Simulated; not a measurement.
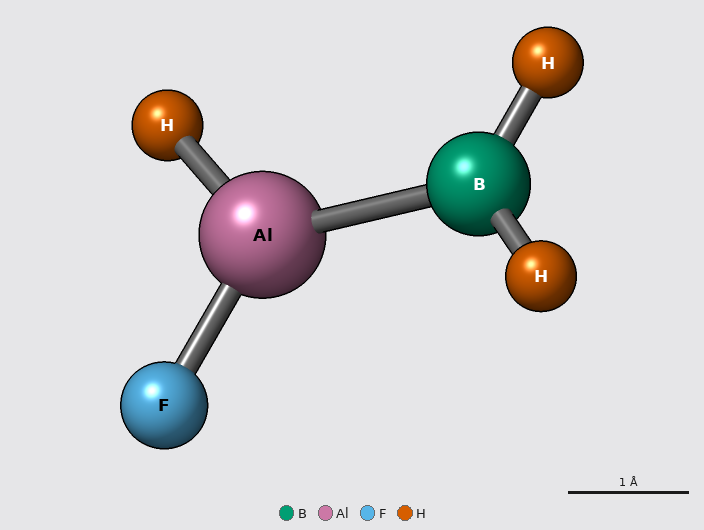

The structure as it stands in the input.

Input file:

```yaml
crystal:
  periodic: [false, false, false]
  atoms:
    - {symbol: B, position_ang: [-0.797990, 0.438170, -0.675810]}
    - {symbol: Al, position_ang: [0.683390, -0.316160, 0.563700]}
    - {symbol: F, position_ang: [0.720200, -1.887760, 1.082320]}
    - {symbol: H, position_ang: [-1.687100, -0.232090, -1.061120]}
    - {symbol: H, position_ang: [-0.820830, 1.550720, -1.052810]}
    - {symbol: H, position_ang: [1.902330, 0.447120, 1.143710]}
basis:
  gaussian: {orbitals: def2-SVP}
hamiltonian: {xc: pbe, dispersion: d4}
md: {n_steps: 60, timestep: 0.25, temperature: 300, ensemble: nve, seed: 801, initial_velocities: maxwell_boltzmann}
```

It was started with:

```sh
dft run in.yaml --threads 2 --pin off --events-out ev --progress --plain --max-ram 3481MiB
```

Output (its end):

```
mean field -10026.44332745 eV, -368.4649961163 hartree, gradient 1.2e-5 eV, S^2 0.000000; 1 other end points of the search recorded, 0 dependent functions left out
the calculation of the forces begins
reference -10026.44336611 eV, -368.4649975371 hartree; 15, 15 occupied and 46, 46 virtual orbitals, 669 factors
md step    60: t =    15.00 fs  T =   399.8 K  F+E_penalty+E_count = -10026.51217898 eV  E_kin = 0.206705 eV  conserved = -10026.30547368 eV  (25 SCF iters)
Total energy: -10026.51221764 eV, -368.4675277841 hartree
Atom 0 at    -0.861486     0.476682    -0.747278 Å, force     0.017243    -1.523560     0.912320 eV/Å
Atom 1 at     0.694889    -0.315756     0.583365 Å, force     0.010295     0.135101    -0.204017 eV/Å
Atom 2 at     0.741816    -1.919918     1.096614 Å, force    -0.147475    -0.121072    -0.034315 eV/Å
Atom 3 at    -1.880437    -0.110189    -1.073085 Å, force     0.126422     0.023380    -0.027637 eV/Å
Atom 4 at    -0.723425     1.575937    -1.090829 Å, force     0.110977     1.413622    -0.598548 eV/Å
Atom 5 at     1.963993     0.482267     1.164338 Å, force    -0.117462     0.072528    -0.047803 eV/Å
Dipole moment:    -0.165213     0.290290    -0.191561 e Å
```

Self-consistency was reached.

Time and hardware: the calculation behind this (6 atoms in its input) took 33 s (wall time) on 2 threads of Arm Neoverse V2. The host was shared with other jobs. The program was a development build.
